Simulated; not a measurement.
# Sc₂CCl₂ MXene monolayer from above and from the side

Sc₂CCl₂ MXene monolayer; a = 3.269 Å in the plane. This is the relaxed structure, by RPBE with D3(BJ) dispersion.

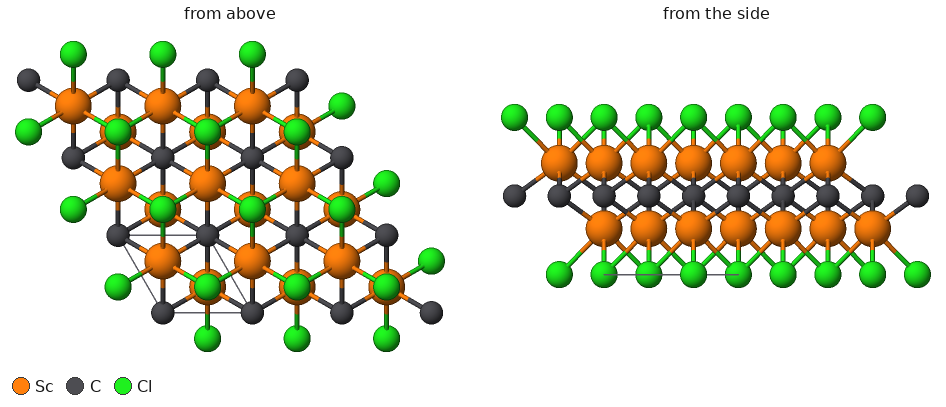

From bottom to top the planes hold Cl, Sc, C, Sc, Cl, and the layer measures 5.74 Å from the lowest to the highest nuclei. Each Sc has three C and three Cl neighbours, 2.23–2.52 Å away, at the corners of a distorted octahedron. Seen from above, the upper and lower neighbours of Sc show at different places, turned by about 60°, which tells the octahedron from a prism.

Run time: 65 s on 2 threads of Arm Neoverse N1, shared host (cell relaxation, RPBE-D3(BJ), Sc2CCl2, 5 atoms, k-mesh 12×12×1, cutoff 420 eV).
